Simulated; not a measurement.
# VCuS2 (NaFeO2 type): one cell, many starting occupations (series 2), part 4 of 4

DFT+U has many self-consistent solutions. How far apart do the states of VCuS2 (NaFeO2 type) lie when only the starting occupations change? Cell and atoms stay fixed. The cell was built by placing the elements on the sites of a structure type; the runs don't test whether it is the stable form.

DFT PBE+U (U = 7 eV, J = 0.9 eV on V d), plane waves, PAW.

### 5 Random orbitals: single harmonics, first filling

The input, input.yaml:

```yaml
crystal:
  lattice:
    - [1.79370813, 1.03559787, 6.51184499]
    - [-1.79370813, 1.03559787, 6.51184499]
    - [0.0, -2.07119574, 6.51184499]
  atoms:
    - { symbol: Cu, position: [0.5, 0.5, 0.5] }
    - { symbol: V, position: [0.0, 0.0, 0.0], spin: 2.0 }
    - { symbol: S, position: [0.2667, 0.2667, 0.2667] }
    - { symbol: S, position: [0.7333, 0.7333, 0.7333] }
basis:
  ecutwfc: 420
  ecutrho_ratio: 4
kpoints:
  mp_grid: { grid: [6, 6, 6] }
hamiltonian:
  xc: pbe
  hubbard:
    sites:
      - { site: 1, l: d, u: 7.0, j: 0.9, starting_ns: [{ spin: up, occupation_matrix: s1up }, { spin: down, occupation_matrix: s1down }] }
    occupation_matrices:
      s1up:
        matrix:
          - [0.97, 0.0, 0.0, 0.0, 0.0]
          - [0.0, 0.02, 0.0, 0.0, 0.0]
          - [0.0, 0.0, 0.02, 0.0, 0.0]
          - [0.0, 0.0, 0.0, 0.02, 0.0]
          - [0.0, 0.0, 0.0, 0.0, 0.97]
      s1down:
        matrix:
          - [0.02, 0.0, 0.0, 0.0, 0.0]
          - [0.0, 0.02, 0.0, 0.0, 0.0]
          - [0.0, 0.0, 0.02, 0.0, 0.0]
          - [0.0, 0.0, 0.0, 0.02, 0.0]
          - [0.0, 0.0, 0.0, 0.0, 0.02]
    ns_hold: { iters: 12 }
scf:
  occupations: { method: gaussian, width: 0.05 }
  lower_state_search: "off"
  max_iter: 150
output:
  forces: true
  stress: true
  eigenvalues: true
  populations: true
  hubbard: { sites: [{ site: 1, l: d }] }
magnetization:
  spin_polarized: true
```

The typed matrices put 0.97 on the chosen orbitals and 0.02 on the others, and are held for 12 cycles.

Run with:

```
dft run input.yaml --threads 2 --pin off --max-ram 3072MiB --backend cpu --events-out ev --progress --plain --runs-dir out
```

Log:

```text
Warning: crystal.symmetry: narrowed to the stabiliser of the occupation matrices — unitary ops 12 → 4; lowered by the specified shell (site 1, l: d); largest admitted image defect 8.9e-16, smallest excluded 7.1e-1 — at a splitting's scale: the group the occupation matrices' own texture admits
Warning: RAYON_NUM_THREADS=2 ignored (pool sized by the plan → 2); use --threads N
basis.fft_grid_basis auto: the FFT boxes are laid along the combinations [[1, 0, -1], [0, 1, -1], [0, 0, 1]] of the cell's own vectors, 3.587, 3.587 and 6.833 Å long. The dense box has 24×24×48 points. Along the cell's own vectors, as sized, it would have 48×48×48, 4.00 times as many. Of the 12 symmetry operations that the crystal satisfies within crystal.symmetry.tolerance (time reversal apart; of a slab, those that keep its plane) the dense box along the cell's own vectors carries 12, and the one as laid loses 8 of those. basis.fft_grid_basis: typed keeps the cell's own vectors: state it where this run's energies or levels are differenced outside the engine with another run's, or held beside a run that keeps those vectors.
Cu: projections on atomic orbitals take those of the free atom [Ne] 3s2 3p6 3d10 4s1, of charge +0.00 (hamiltonian.pseudopotentials.projection_atoms); the dataset's partial waves leave at most 2.0e-6 of an orbital's norm unspanned inside its sphere
V: projections on atomic orbitals take those of the free atom [Ne] 3s2 3p6 3d3 4s2, of charge +0.00 (hamiltonian.pseudopotentials.projection_atoms); the dataset's partial waves leave at most 5.8e-7 of an orbital's norm unspanned inside its sphere
S: projections on atomic orbitals take those of the free atom [Ne] 3s2 3p4, of charge +0.00 (hamiltonian.pseudopotentials.projection_atoms); the dataset's partial waves leave at most 1.6e-7 of an orbital's norm unspanned inside its sphere
Engine: dft, aarch64-unknown-linux-gnu
Pseudopotentials: kind: paw
Pseudopotential: Cu, paw, valence charge 19, recommended cutoff 420 eV (normal), Cu.paw
Pseudopotential: V, paw, valence charge 13, recommended cutoff 420 eV (normal), V.paw
Pseudopotential: S, paw, valence charge 6, recommended cutoff 420 eV (normal), S.paw
Functional definition: PBE
  parameter kappa = 0.804
  parameter beta = 0.06672455060314922
  exchange = pbe_x(kappa = kappa, mu = beta*pi^2/3)
  correlation = pbe_c(beta = beta)
Crystal: 4 atoms, lattice volume = 72.577 Å³
Basis set: ecut = 420 eV, 1419 PW (Γ), FFT grids on a1−a3, a2−a3, a3, exchange–correlation on 48×48×96 points (8 copies of the dense FFT grid, shifted against one another)
Bands: 28, of which v1, the nominal top of the filled ones, is band 22 counted from 1 (21 counted from 0)
Symmetry: 4 space group operations
k-points: 68 of 216
Non-local potential: Cu, projectors of the file, l = 0: 3, l = 1: 2, l = 2: 3, l = 3: 1
Non-local potential: V, projectors of the file, l = 0: 3, l = 1: 2, l = 2: 3, l = 3: 1
Non-local potential: S, projectors of the file, l = 0: 2, l = 1: 2, l = 2: 2
PAW form: soft (Blöchl's): semilocal exchange-correlation on the pseudo side does not see the compensation charge
PAW one-centre angular grid: Cu, 590 points (default); XC on 64 Gauss nodes
PAW one-centre angular grid: V, 590 points (default); XC on 64 Gauss nodes
PAW one-centre angular grid: S, 110 points (default); XC on 64 Gauss nodes
Initial density: superposition of atomic densities (chi_scale 0.1, normalization cell, long waves kept (reshape's long-wave potential 0.10 eV rms))
Starting moments: Σ|m| = 2 μB on 1 of 4 sites
Initial wavefunctions: pseudopotential atomic-orbital guess
Functional: x = pbe(κ = 0.804, μ = 0.2195149727645171), c = pbe(β = 0.06672455060314922)
SCF iter   1: F=—  HF=-11340.751238 eV  |F-HF|=—  |Δ(HF+E_count)|=         —  Δρ=2.05e-1 (↑2.05e-1 ↓1.65e-1)  dr2=1.51e2  dr2_m=6.40e-1  M=2.606 μB ∫|m|=2.923 μB  β_m=1.00  ethr=3.10e-3  ⟨swp⟩=5.2  Hψ=15121  notcnv=0
preconditioner: auto → Kerker (q_TF=auto, 2.510 Å⁻¹)  [metal: Δε(μ)=0.000 eV  Ē_g=6.419 eV  σ=0.050 eV  W_gap=0.00  n_scr=22 (ndim 8)  ℏωp=23.1 eV  f_vac=0.000  D(μ)=19.57/eV (n_scr^D=398)]
spin=Collinear: Kerker preconditioning applied to the charge; magnetization (m = ρ↑ − ρ↓) channel mixes plain (no charge-response kernel on spin).
SCF iter   2: F=—  HF=-11345.426185 eV  |F-HF|=—  |Δ(HF+E_count)|=    4.67e0  Δρ=1.30e-1 (↑1.30e-1 ↓9.49e-2)  dr2=1.94e1  dr2_m=5.28e-1  M=2.000 μB ∫|m|=2.056 μB  β_m=0.30  ethr=3.10e-3  ⟨swp⟩=3.6  Hψ=11104  notcnv=0  defer=90
preconditioner: auto → Resta (q_TF=auto, 2.510 Å⁻¹)  ε∞=6.5  [insulator: Δε(μ)=1.205 eV  Ē_g=9.856 eV  σ=0.050 eV  W_gap=1.00  n_scr=22 (ndim 8)  ℏωp=23.1 eV  f_vac=0.000  D(μ)=0.00/eV (n_scr^D=0)  ε∞_Penn≈6.5]
spin=Collinear: Resta preconditioning applied to the charge; magnetization (m = ρ↑ − ρ↓) channel mixes plain (no charge-response kernel on spin).
SCF iter   3: F=—  HF=-11339.457554 eV  |F-HF|=—  |Δ(HF+E_count)|=    5.97e0  Δρ=6.93e-2 (↑6.93e-2 ↓4.31e-2)  dr2=5.63e0  dr2_m=2.14e-1  M=2.000 μB ∫|m|=2.070 μB  β_m=0.30  ethr=3.10e-3  ⟨swp⟩=3.0  Hψ=10084  notcnv=0  defer=172
SCF iter   4: F=—  HF=-11338.418714 eV  |F-HF|=—  |Δ(HF+E_count)|=    1.04e0  Δρ=2.16e-2 (↑2.16e-2 ↓7.96e-3)  dr2=3.33e-1  dr2_m=6.56e-2  M=2.000 μB ∫|m|=2.100 μB  β_m=1.00  ethr=3.10e-3  ⟨swp⟩=2.6  Hψ=8706  notcnv=0  defer=159
SCF iter   5: F=—  HF=-11338.443091 eV  |F-HF|=—  |Δ(HF+E_count)|=   2.44e-2  Δρ=1.01e-2 (↑1.01e-2 ↓9.35e-3)  dr2=1.74e-1  dr2_m=6.79e-4  M=2.000 μB ∫|m|=2.104 μB  β_m=1.00  ethr=7.57e-4  ⟨swp⟩=2.2  Hψ=7557  notcnv=0  defer=153
SCF iter   6: F=—  HF=-11338.447080 eV  |F-HF|=—  |Δ(HF+E_count)|=   3.99e-3  Δρ=5.07e-3 (↑5.07e-3 ↓4.97e-3)  dr2=3.17e-2  dr2_m=1.22e-4  M=2.000 μB ∫|m|=2.094 μB  β_m=0.30  ethr=3.97e-4  ⟨swp⟩=2.3  Hψ=6928  notcnv=0  defer=153
SCF iter   7: F=—  HF=-11338.434378 eV  |F-HF|=—  |Δ(HF+E_count)|=   1.27e-2  Δρ=1.87e-3 (↑1.87e-3 ↓1.34e-3)  dr2=1.15e-2  dr2_m=1.52e-4  M=2.000 μB ∫|m|=2.088 μB  β_m=0.30  ethr=7.20e-5  ⟨swp⟩=2.0  Hψ=8551  notcnv=0  defer=153
Mixer restart at iter 7: flushing history
spin-set hold released at iteration 7 (site moments contracting): the magnetisation degrees of freedom join the quasi-Newton model from the next iteration; the mixer history was flushed
SCF iter   8: F=—  HF=-11338.437850 eV  |F-HF|=—  |Δ(HF+E_count)|=   3.47e-3  Δρ=1.63e-3 (↑1.42e-3 ↓1.63e-3)  dr2=2.75e-3  dr2_m=5.57e-5  M=2.000 μB ∫|m|=2.087 μB  β_m=0.38  ethr=2.61e-5  ⟨swp⟩=2.5  Hψ=6476  notcnv=0  defer=153
SCF iter   9: F=—  HF=-11338.441898 eV  |F-HF|=—  |Δ(HF+E_count)|=   4.05e-3  Δρ=8.38e-4 (↑6.17e-4 ↓8.38e-4)  dr2=6.69e-4  dr2_m=4.34e-5  M=2.000 μB ∫|m|=2.084 μB  β_m=0.69  ethr=6.26e-6  ⟨swp⟩=2.0  Hψ=4430  notcnv=0  defer=153
[... 34 lines left out ...]
SCF iter  43: F=—  HF=-11339.394400 eV  |F-HF|=—  |Δ(HF+E_count)|=   2.23e-5  Δρ=5.15e-4 (↑5.15e-4 ↓3.59e-5)  dr2=6.25e-5  dr2_m=4.41e-5  M=2.000 μB ∫|m|=2.173 μB  β_m=0.01  ethr=6.47e-10  ⟨swp⟩=3.5  Hψ=9060  notcnv=0  defer=197
SCF iter  44: F=—  HF=-11339.394623 eV  |F-HF|=—  |Δ(HF+E_count)|=   2.23e-4  Δρ=4.67e-4 (↑4.67e-4 ↓1.44e-4)  dr2=6.67e-5  dr2_m=3.70e-5  M=2.000 μB ∫|m|=2.181 μB  β_m=0.03  ethr=6.47e-10  ⟨swp⟩=3.8  Hψ=9322  notcnv=0  defer=197
SCF iter  45: F=—  HF=-11339.394978 eV  |F-HF|=—  |Δ(HF+E_count)|=   3.55e-4  Δρ=6.93e-4 (↑6.93e-4 ↓1.74e-4)  dr2=1.37e-4  dr2_m=8.04e-5  M=2.000 μB ∫|m|=2.181 μB  β_m=0.49  ethr=6.47e-10  ⟨swp⟩=4.4  Hψ=10267  notcnv=0  defer=195
SCF iter  46: F=—  HF=-11339.395701 eV  |F-HF|=—  |Δ(HF+E_count)|=   7.23e-4  Δρ=5.89e-4 (↑5.89e-4 ↓2.55e-5)  dr2=7.60e-5  dr2_m=5.70e-5  M=2.000 μB ∫|m|=2.138 μB  ethr=6.47e-10  ⟨swp⟩=7.0  Hψ=20772  notcnv=0
Mixer restart at iter 46: flushing history
iteration 46: the SCF's residuals had fallen too slowly under its mixing. It goes on by minimising its free energy, and can end on another state than longer mixing would; under `scf.algorithm: density_mixing` no SCF does so, but by `scf.convergence.dm_fallback`
SCF iter  47: F=—  HF=-11339.397091 eV  |F-HF|=—  |Δ(HF+E_count)|=   1.39e-3  Δρ=1.41e-4 (↑1.41e-4 ↓1.12e-4)  dr2=1.33e-5  dr2_m=6.76e-6  M=2.000 μB ∫|m|=2.144 μB  ethr=6.47e-10  ⟨swp⟩=4.4  Hψ=24103  notcnv=0
SCF iter  48: F=—  HF=-11339.397829 eV  |F-HF|=—  |Δ(HF+E_count)|=   7.39e-4  Δρ=5.79e-5 (↑5.79e-5 ↓4.87e-5)  dr2=5.49e-6  dr2_m=7.81e-7  M=2.000 μB ∫|m|=2.139 μB  ethr=6.47e-10  ⟨swp⟩=4.0  Hψ=17438  notcnv=0
SCF iter  49: F=—  HF=-11339.397859 eV  |F-HF|=—  |Δ(HF+E_count)|=   2.94e-5  Δρ=1.19e-5 (↑1.19e-5 ↓1.16e-5)  dr2=4.18e-7  dr2_m=1.69e-8  M=2.000 μB ∫|m|=2.137 μB  ethr=6.47e-10  ⟨swp⟩=3.1  Hψ=15483  notcnv=0
SCF iter  50: F=-11339.397859 eV  HF=-11339.397859 eV  |F-HF|=1.44e-8  |Δ(HF+E_count)|=   1.61e-7  Δρ=2.62e-6 (↑2.62e-6 ↓2.13e-6)  dr2=1.82e-8  dr2_m=3.20e-10  M=2.000 μB ∫|m|=2.137 μB  ethr=2.27e-10  ⟨swp⟩=2.7  Hψ=13121  notcnv=0
SCF iter  51: F=-11339.397859 eV  HF=-11339.397859 eV  |F-HF|=1.44e-8  |Δ(HF+E_count)|=    0.00e0  Δρ=2.62e-6 (↑2.62e-6 ↓2.14e-6)  dr2=1.82e-8  dr2_m=3.20e-10  M=2.000 μB ∫|m|=2.137 μB  ethr=4.13e-11  ⟨swp⟩=2.1  Hψ=13146  notcnv=0
SCF 1 converged in 51 iterations: F = -11339.397859 eV  dr2 = 1.82e-8
SCF converged after 51 iterations
Stability not told: the SCF's own minimisation came to no verdict on its close; the lowest value that the minimisation read is 2.5e-2 (residual 4.1e-4): no lower mode is shown, and none is ruled out
Magnetization: 2.0000 μB (23.0000 up, 21.0000 down)
Absolute magnetization: 2.1400 μB (∫|ρ↑−ρ↓|, with the PAW one-centre terms)
Spin contamination: 0.0118 ħ² per cell (⟨S²⟩ above its minimum at these occupations)
Per-site moments (μB) at R_I (Å): [(0.004440981210023336, 1.174630797467061), (1.7371774702878846, 1.0090934701307772), (-0.021038163349339743, 1.0090934701307772), (-0.021038163349339986, 1.0090934701307772)]
Free energy (F): -11339.397859 eV
Harris-Foulkes:  -11339.397859 eV  (|F-HF|=1.44e-8)
Internal energy: -11339.397859 eV  (E = F + TS)
E sigma→0 (E₀):  -11339.397859 eV
Fermi energy:    9.442351 eV
--- Per-component energies (eV) ---
  E_band       = -709.616421
  E_kinetic    = 846.719434
  E_local      = -6961.341959  (includes V_loc(G=0)·N_el)
  E_nonlocal   = 424.613307
  E_hartree    = 3064.949469
  E_xc         = -409.545450
  E_vxc        = -449.355259  (∫ρ·V_xc dr)
  E_hubbard    = 2.888197  (on-site DFT+U / exact-exchange correction)
  E_vhub       = -4.520139  (the Hubbard potential's part of the band-sum identity)
  E_paw        = -3996.267220  (= ΣΔE_a)
  E_vpaw       = -695.629601  (= ΣTr[D̂ρ^β])
  E_aug_tail   = 0.000538  (compensation charges beyond the density's cutoff)
  E_ewald      = -4311.414177
  E_smearing   = -0.000000  (= −TS)
  E_closure    = -0.000000  (closes the sum)
  Σ components = -11339.397859   (vs F -11339.397859, Δ=0.00e0)
--- DFT+U+J on-site energies (Liechtenstein; fll double counting; per corrected site; eV) ---
  site 1 (l=d): U=7.0000  J=0.9000  Tr N=3.3759  E_int=29.011505  E_dc=26.123309  E_U=2.888197
--- Specified on-site occupations, and those of the state reported ---
  electrons in the specified blocks: 2.1000 specified, 3.3759 found
  site 1 (l=d) ↑: largest change of an orbital's occupation 0.5327; electrons 2.0000 specified, 2.6903 found; spectral distance 0.4265
  site 1 (l=d) ↓: largest change of an orbital's occupation 0.2554; electrons 0.1000 specified, 0.6856 found; spectral distance 0.3624
--- Forces (eV/Å), atoms counted from 1 ---
  atom   1  Cu    -0.00000000     0.00000000     0.00000000
  atom   2  V     -0.00000000    -0.00000000    -0.00000000
  atom   3  S     -0.00000000     0.05438431    -1.80369724
  atom   4  S      0.00000000    -0.05438431     1.80369724
  max |Σ_I F_I| component: 4.99e-28 eV/Å
--- Stress (GPa, compression-positive) ---
        1.979750       0.000000      -0.000000
        0.000000       1.013175      -0.420865
       -0.000000      -0.420817      -1.698447
  P = ⅓ Tr σ = 0.4315 GPa (4.315 kbar)
--- Band table (eV; the first three rows and the last of 136) ---
  k-point 0 ↑: bands = ["-101.7703", "-59.2050", "-59.2004", "-59.2001", "-57.1474", "-31.0837", "-30.9038", "-30.8637", "-4.9915", "-3.4449", "2.0443", "3.1797", "5.0619", "5.9645", "6.8167", "7.4951", "7.7743", "7.8720", "7.9351", "7.9768", "7.9910", "8.1757", "8.1807", "10.2105", "10.8918", "11.8246", "12.1996", "13.5867"]
  k-point 1 ↑: bands = ["-101.7703", "-59.2050", "-59.2005", "-59.2003", "-57.1466", "-31.0919", "-30.9035", "-30.8661", "-4.7104", "-3.3694", "2.3647", "3.4267", "4.9388", "5.4944", "6.5060", "6.5493", "7.2266", "7.5548", "7.8083", "7.9708", "7.9780", "8.4130", "8.6126", "10.1862", "11.0922", "11.6941", "12.1208", "14.5968"]
  k-point 2 ↑: bands = ["-101.7702", "-59.2049", "-59.2007", "-59.2006", "-57.1449", "-31.1085", "-30.9026", "-30.8708", "-4.0167", "-3.2438", "3.0055", "4.0431", "4.2956", "4.7147", "5.3906", "6.1410", "6.6144", "6.9042", "7.7476", "8.0738", "8.1055", "8.3587", "8.5120", "10.4647", "10.9506", "11.6678", "13.0634", "14.0801"]
  k-point 67 ↓: bands = ["-101.7744", "-59.2164", "-59.2023", "-59.1980", "-55.2910", "-29.6106", "-28.8951", "-28.8408", "-4.8099", "-3.6557", "4.6670", "5.1828", "6.0864", "6.1380", "7.3075", "7.3121", "7.8119", "7.9229", "7.9241", "8.7794", "8.7880", "10.8379", "11.8961", "12.3673", "12.5275", "13.2199", "13.3963", "14.3442"]
Occupation matrices written to <dir>
--- Löwdin populations: 4 sites ---
  site symbol       q [e]    m [muB]
     0     Cu     18.4426     0.0123
     1      V     11.9163     2.0329
     2      S      6.7134    -0.0327
     3      S      6.7134    -0.0327
  spilling = 0.004872 (of n_electrons = 44.000000)
--- Occupation matrices: 1 shell (run DFT+U table (all-electron-ortho-atomic); ε = 2.00e-2, under-converged) ---
  V1 d_3D: site group D3d (-3m)
  V1 d_3D up     Tr n = 2.6903  λ = 0.071 0.318 0.319 0.990 0.991  [x2-y2 0.55 (T2g 1.00) Eg(0.85) | 2× xz 0.41 (Eg 0.96) Eg(0.98) | 2× z2 0.41 (T2g 0.96) Eg(0.59)]
  V1 d_3D dn     Tr n = 0.6856  λ = 0.035 0.038 0.066 0.272 0.275  [2× z2 0.45 (T2g 1.00) Eg(0.55) | x2-y2 0.55 (T2g 1.00) Eg(0.89) | 2× xz 0.31 (Eg 1.00) Eg(1.00)]
  specified occupation → V1 d_3D up: matrix, ‖Δ‖_F = 0.8520, Tr Δ = -0.6903, displaced = 0.8998, d_λ = 0.4265; orbital distance = 0.8635
  specified occupation → V1 d_3D dn: matrix, ‖Δ‖_F = 0.3624, Tr Δ = -0.5856, displaced = 0.2928, d_λ = 0.3624; orbital distance = 0.0000
  Tr n, λ and their labels are of the run-group-symmetrised matrices; stabiliser: 4 of 24 elements of G0×{1,Θ} (closed), max defect 1.2e-15 at τ = 6.4e-3
```

It took 2.8 min on 2 threads of Arm Neoverse N1, shared host; peak memory 0.93 GiB.

End state: a gap on the mesh of 1.27 eV, pressure 0.4 GPa, moments in spheres V 1.74 μB, largest force component 1.80 eV/Å, 4 symmetry operations imposed.

The shells' filling, with natural orbitals sorted by occupation:

| shell | channel | electrons | over 0.8 | 0.2 to 0.8 | under 0.2 |
| --- | --- | --- | --- | --- | --- |
| V 3d (atom 2) | up | 2.69 | 2 | 2 | 1 |
| V 3d (atom 2) | down | 0.69 | 0 | 2 | 3 |

### 6 All runs side by side

What follows sums up all 4 parts.

Energies count from the lowest free state and have the smearing extrapolated to zero.

| start | energy (meV/atom) | gap (eV) | pressure (GPa) | largest moment (μB) | SCF cycles | time |
| --- | --- | --- | --- | --- | --- | --- |
| natural orbitals of the symmetric run, filled by rank (earlier series) | 0.0 | 1.28 | 0.5 | 1.74 | 25 | 28 s |
| random orbitals: drawn by pairs, first filling | 0.0 | 1.28 | 0.5 | 1.74 | 63 | 5.2 min |
| random orbitals: single harmonics, first filling | 7.3 | 1.27 | 0.4 | 1.74 | 51 | 2.8 min |
| from atoms, default search | 35.9 | metal | 2.8 | 2.34 | 19 | 19 s |
| random orbitals: single harmonics, second filling | 80.6 | 1.14 | 0.0 | 0.00 | 63 | 4 min |

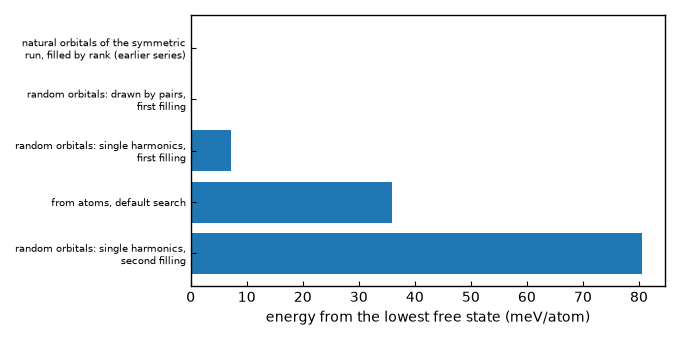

Energy of each end state.

The 5 free runs end at 4 energies more than 1 meV/atom apart (states closer than that can still differ), spread over 81 meV/atom; the lowest came from «natural orbitals of the symmetric run, filled by rank (earlier series)» and 1 more start. Their gaps on the mesh range from zero to 1.28 eV, so the gap depends on the state reached. The run with the program's default settings ends 36 meV/atom above the lowest one found. Forces are 1.7 eV/Å or more in the runs compared: the fixed geometry is far from relaxed. The lowest state found need not be the ground state, and the geometry wasn't relaxed for any of them.
